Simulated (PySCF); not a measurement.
Run report: C₄H₆O₂, geometry relaxation

System: C₄H₆O₂, SMILES C=C(O)C(=C)O.
Method: PBE0-D3(BJ)/def2-SVP geometry optimisation, gas phase (PySCF 2.14.0).

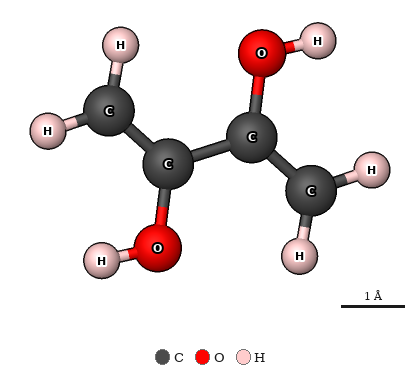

Fig. 1: The structure as given in the input (ball-and-stick view, seen at a tilt). Bond lengths as drawn: C–C 1.33 to 1.47 Å, C–H 1.07 to 1.08 Å, C–O 1.36 Å and H–O 0.96 to 0.97 Å.

Input file:
```
{"job": {"xc": "PBE0", "basis": "def2-SVP", "d3": "d3bj", "grid": 1, "kind": "geom"}, "charge": 0, "multiplicity": 1}
C     -1.821702     0.125455    -0.185925
C     -0.631455    -0.212640     0.306476
O     -0.466678    -0.982522     1.420032
C      0.632386     0.213742    -0.310890
C      1.824447    -0.126726     0.175260
O      0.463398     0.985418    -1.422606
H     -1.893272     0.732265    -1.066563
H     -2.739668    -0.194883     0.277773
H     -1.336101    -1.220465     1.764760
H      1.899175    -0.735708     1.054055
H      2.740575     0.193490    -0.292407
H      1.331291     1.221202    -1.772019
```

The first line tells a small driver script what to run in PySCF; the rest is the geometry in Å.

Hardware: 1 CPU thread, shared host.

Command:
```bash
OMP_NUM_THREADS=1 python <driver script> task.json out
```

Log:
```
step   0  E = -305.87360730  max force = 0.011202
step   1  E = -305.87368051  max force = 0.006556
step   2  E = -305.87464547  max force = 0.004321
step   3  E = -305.87493682  max force = 0.002065
step   4  E = -305.87498023  max force = 0.000842
step   5  E = -305.87497982  max force = 0.000141
optimisation converged
```

Trajectory as extended XYZ (Å, eV, eV/Å), 6 frames, from step=0 to step=5:
```
12
Properties=species:S:1:pos:R:3:forces:R:3 step=0 energy=-8323.24480
C    -1.8217    0.1255   -0.1859   -0.0616   0.0599  -0.0742
C    -0.6315   -0.2126    0.3065    0.1088  -0.4057   0.5724
O    -0.4667   -0.9825    1.4200    0.1437   0.2557  -0.3380
C     0.6324    0.2137   -0.3109   -0.1227   0.4026  -0.5760
C     1.8244   -0.1267    0.1753    0.0560  -0.0590   0.0775
O     0.4634    0.9854   -1.4226   -0.1331  -0.2528   0.3357
H    -1.8933    0.7323   -1.0666    0.0217   0.3649  -0.5234
H    -2.7397   -0.1949    0.2778   -0.4725  -0.2103   0.3012
H    -1.3361   -1.2205    1.7648    0.0964   0.0701  -0.1034
H     1.8992   -0.7357    1.0541   -0.0190  -0.3684   0.5273
H     2.7406    0.1935   -0.2924    0.4678   0.2089  -0.2980
H     1.3313    1.2212   -1.7720   -0.0855  -0.0657   0.0990
12
Properties=species:S:1:pos:R:3:forces:R:3 step=1 energy=-8323.24679
C    -1.8287    0.2125   -0.1273   -0.1344  -0.0697  -0.0201
C    -0.6214   -0.0573    0.3895    0.1913   0.3227   0.0162
O    -0.3838   -0.3984    1.6735   -0.1056  -0.2308   0.0258
C     0.6228    0.0614   -0.3981   -0.1922  -0.3371  -0.0140
C     1.8284   -0.2157    0.1189    0.1423   0.0801   0.0100
O     0.3874    0.4052   -1.6818    0.1005   0.2348  -0.0168
H    -1.9134    0.5840   -1.1470   -0.0080  -0.1772  -0.0307
H    -2.7424    0.0657    0.4564    0.0369   0.1417   0.0375
H    -1.2213   -0.3993    2.1490    0.0016  -0.0209   0.0094
H     1.9116   -0.5902    1.1377    0.0060   0.1789   0.0292
H     2.7428   -0.0712   -0.4643   -0.0358  -0.1423  -0.0371
H     1.2253    0.4041   -2.1566   -0.0027   0.0198  -0.0092
12
Properties=species:S:1:pos:R:3:forces:R:3 step=2 energy=-8323.27305
C    -1.8340    0.2074   -0.1352   -0.0002  -0.0265   0.0344
C    -0.6239   -0.0614    0.3869   -0.0063   0.1418  -0.2222
O    -0.3944   -0.4499    1.6559   -0.0605  -0.0947   0.1394
C     0.6244    0.0610   -0.3950    0.0222  -0.1280   0.2169
C     1.8347   -0.2098    0.1258   -0.0046   0.0182  -0.0257
O     0.3966    0.4553   -1.6625    0.0531   0.0888  -0.1437
H    -1.9168    0.5541   -1.1688   -0.0040  -0.1249   0.1753
H    -2.7482    0.0853    0.4618    0.1537   0.0790  -0.1008
H    -1.2343   -0.4693    2.1248   -0.0342  -0.0284   0.0446
H     1.9178   -0.5601    1.1582    0.0042   0.1257  -0.1765
H     2.7486   -0.0868   -0.4713   -0.1526  -0.0776   0.0997
H     1.2370    0.4752   -2.1309    0.0293   0.0267  -0.0412
12
Properties=species:S:1:pos:R:3:forces:R:3 step=3 energy=-8323.28098
C    -1.8307    0.2056   -0.1405    0.0646   0.0041  -0.0201
C    -0.6244   -0.0663    0.3815   -0.1062  -0.0426   0.0820
O    -0.4197   -0.4919    1.6499    0.0639   0.0363  -0.0754
C     0.6258    0.0678   -0.3891    0.0940   0.0254  -0.0852
C     1.8324   -0.2027    0.1327   -0.0625   0.0030   0.0200
O     0.4192    0.4878   -1.6590   -0.0560  -0.0285   0.0775
H    -1.9140    0.5381   -1.1718   -0.0026   0.0216  -0.0375
H    -2.7415    0.0979    0.4521   -0.0321  -0.0077   0.0232
H    -1.2711   -0.5493    2.0962    0.0030   0.0019  -0.0209
H     1.9164   -0.5328    1.1647    0.0024  -0.0209   0.0397
H     2.7428   -0.0954   -0.4606    0.0318   0.0056  -0.0232
H     1.2696    0.5409   -2.1076   -0.0003   0.0018   0.0199
12
Properties=species:S:1:pos:R:3:forces:R:3 step=4 energy=-8323.28216
C    -1.8315    0.1934   -0.1372   -0.0198  -0.0027   0.0042
C    -0.6244   -0.0803    0.3804    0.0433   0.0009  -0.0088
O    -0.4059   -0.5243    1.6377   -0.0245  -0.0054   0.0062
C     0.6252    0.0799   -0.3893   -0.0407   0.0048   0.0122
C     1.8320   -0.1950    0.1283    0.0212   0.0017  -0.0068
O     0.4076    0.5268   -1.6458    0.0209   0.0021  -0.0060
H    -1.9159    0.5456   -1.1628    0.0005   0.0054  -0.0020
H    -2.7430    0.0685    0.4530   -0.0015  -0.0028   0.0019
H    -1.2547   -0.6080    2.0850    0.0037  -0.0001  -0.0003
H     1.9161   -0.5488    1.1534   -0.0011  -0.0055   0.0014
H     2.7437   -0.0697   -0.4615    0.0017   0.0029  -0.0016
H     1.2567    0.6117   -2.0922   -0.0037  -0.0012  -0.0003
12
Properties=species:S:1:pos:R:3:forces:R:3 step=5 energy=-8323.28215
C    -1.8313    0.1976   -0.1389    0.0010   0.0005  -0.0011
C    -0.6246   -0.0758    0.3806   -0.0039   0.0001  -0.0037
O    -0.4103   -0.5130    1.6410    0.0004  -0.0063   0.0006
C     0.6256    0.0760   -0.3889    0.0035  -0.0020   0.0025
C     1.8324   -0.1971    0.1305   -0.0014  -0.0003   0.0020
O     0.4111    0.5125   -1.6497    0.0005   0.0073  -0.0005
H    -1.9151    0.5464   -1.1660    0.0002  -0.0012   0.0022
H    -2.7430    0.0769    0.4522    0.0020   0.0010  -0.0017
H    -1.2601   -0.5895    2.0874   -0.0008  -0.0004   0.0010
H     1.9163   -0.5456    1.1577   -0.0001   0.0015  -0.0022
H     2.7441   -0.0764   -0.4607   -0.0019  -0.0012   0.0015
H     1.2608    0.5882   -2.0964    0.0005   0.0009  -0.0005
```

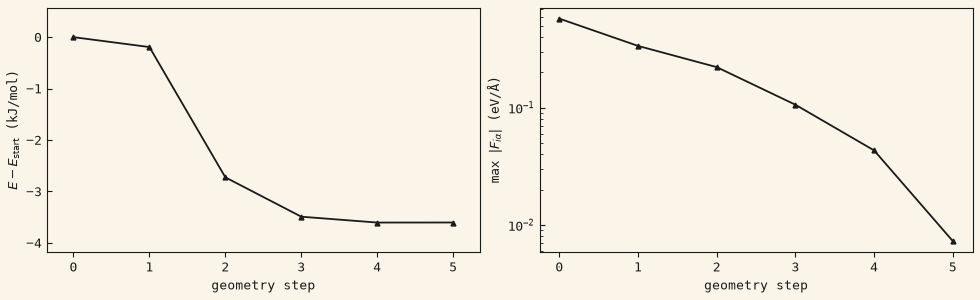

Fig. 2: Progress of the relaxation, step by step (steps are counted from 0).

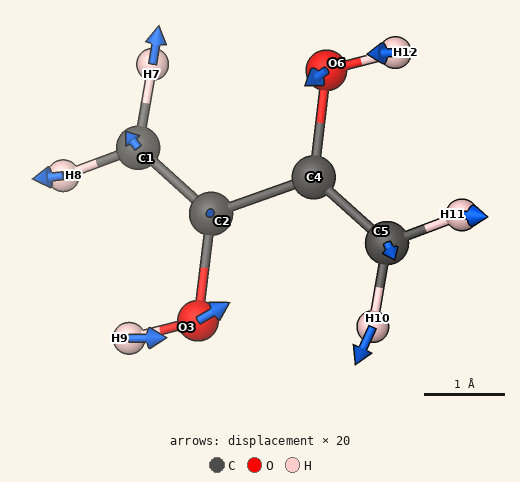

Fig. 3: The starting structure with the displacements as blue arrows, magnified 20 times (ball-and-stick view, seen at a tilt). The two geometries are laid on each other by the best rigid fit. Over 5 geometry steps the energy falls by 3.60 kJ/mol. The largest force component goes from 0.58 to 0.0073 eV/Å. The largest move after the best rigid fit is that of H10, 0.027 Å. Largest moves by element: H 0.027 Å, O 0.024 Å, C 0.014 Å. Among the contacts that change: C1–H7 1.072 → 1.088 Å, C1–H8 1.077 → 1.093 Å, C2–O3 1.364 → 1.351 Å, C1–C2 1.332 → 1.342 Å. (Atoms are counted from 1 in the order of the input.)

Summary:

```csv
quantity,value
outcome,converged
total energy,−305.874980 hartree
dipole moment,0.00 D
point group,C2h
wall time,13 s
peak memory,0.49 GiB
```

Hardware used: one thread of AMD EPYC 9R45. The machine was shared with other jobs.
